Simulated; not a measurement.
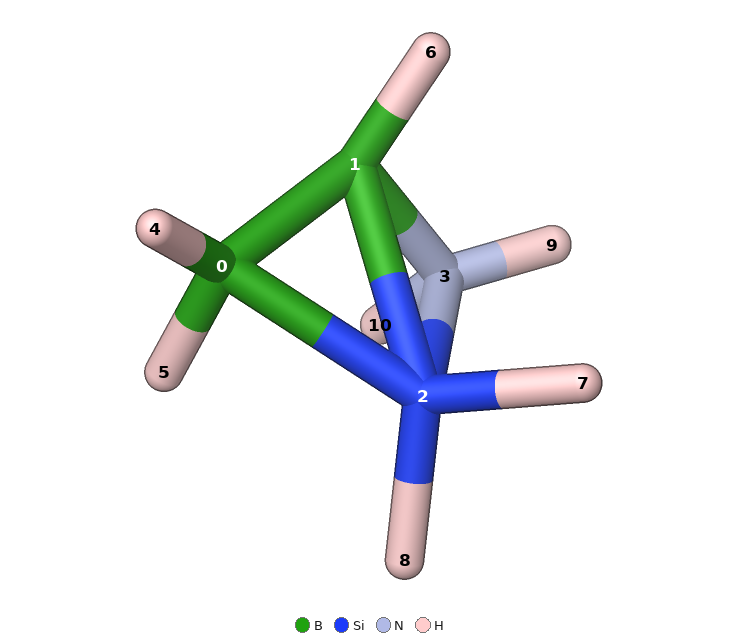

Starting geometry of the run. Atoms are numbered from 0, in the order of the input.

Input file:

```yaml
crystal:
  periodic: [false, false, false]
  atoms:
    - {symbol: B, position_ang: [-0.250584, 1.458214, 0.095522]}
    - {symbol: B, position_ang: [-0.369232, 0.299638, -1.040171]}
    - {symbol: Si, position_ang: [0.831152, -0.177520, 0.684305]}
    - {symbol: N, position_ang: [-0.520576, -1.072032, -0.323287]}
    - {symbol: H, position_ang: [0.162233, 2.567270, -0.071121]}
    - {symbol: H, position_ang: [-0.889859, 1.254058, 1.119984]}
    - {symbol: H, position_ang: [0.073615, 0.194441, -2.148325]}
    - {symbol: H, position_ang: [2.063669, -0.855048, 0.188899]}
    - {symbol: H, position_ang: [0.642145, -0.624802, 2.086462]}
    - {symbol: H, position_ang: [-0.328546, -1.930537, -0.823419]}
    - {symbol: H, position_ang: [-1.348617, -1.170581, 0.251649]}
basis:
  gaussian: {orbitals: "6-31G*"}
hamiltonian: {xc: {name: BLYP}}
md: {timestep: 1 fs, n_steps: 50, ensemble: nve, temperature: 700, initial_velocities: maxwell_boltzmann, seed: 969}
```

Command:

```sh
dft run in.yaml --threads 2 --pin off --events-out ev --progress --plain --max-ram 4352MiB
```

What the program printed (its end):

```
mean field -10830.75220048 eV, -398.0228020201 hartree, gradient 1.8e-5 eV, S^2 0.000000; 1 other end points of the search recorded, 0 dependent functions left out
the calculation of the forces begins
reference -10830.75253308 eV, -398.0228142429 hartree; 19, 19 occupied and 59, 59 virtual orbitals, 984 factors
md step    50: t =    50.00 fs  T =   440.2 K  F+E_penalty+E_count = -10830.75220048 eV  E_kin = 0.512135 eV  conserved = -10830.24006570 eV  (30 SCF iters)
Total energy: -10830.75253308 eV, -398.0228142429 hartree
Atom 0 at    -0.219928     1.461801     0.105006 Å, force    -1.521389    -1.043214     0.322477 eV/Å
Atom 1 at    -0.454738     0.260391    -1.094514 Å, force     0.188961     0.231149     1.768688 eV/Å
Atom 2 at     0.916926    -0.139252     0.768013 Å, force    -0.126290    -0.843449     0.337460 eV/Å
Atom 3 at    -0.612238    -1.109877    -0.424387 Å, force     0.387614    -0.449610    -0.849932 eV/Å
Atom 4 at     0.066986     2.532669    -0.230944 Å, force     0.871067     0.953897    -0.352499 eV/Å
Atom 5 at    -1.111497     1.562585     0.983643 Å, force     0.567398    -0.444834    -0.157589 eV/Å
Atom 6 at     0.004427     0.284178    -2.167770 Å, force     0.141205    -0.346673    -0.940000 eV/Å
Atom 7 at     2.197669    -0.857873     0.220098 Å, force    -0.746419     0.429416     0.203045 eV/Å
Atom 8 at     0.608731    -0.963014     2.087616 Å, force     0.166562     0.649205    -0.884022 eV/Å
Atom 9 at    -0.539636    -2.002731    -0.950816 Å, force     0.396067     0.378518    -0.105113 eV/Å
Atom 10 at    -1.379941    -1.278928     0.215961 Å, force    -0.324776     0.485593     0.657485 eV/Å
Dipole moment:    -0.177463    -0.895817    -0.079544 e Å
```

The calculation finished and met its thresholds.

Timing: the calculation behind this (11 atoms in its input) took 76 s (wall time) on 2 threads of Arm Neoverse V1. The host was shared, so the time is rough. The program was a development build.
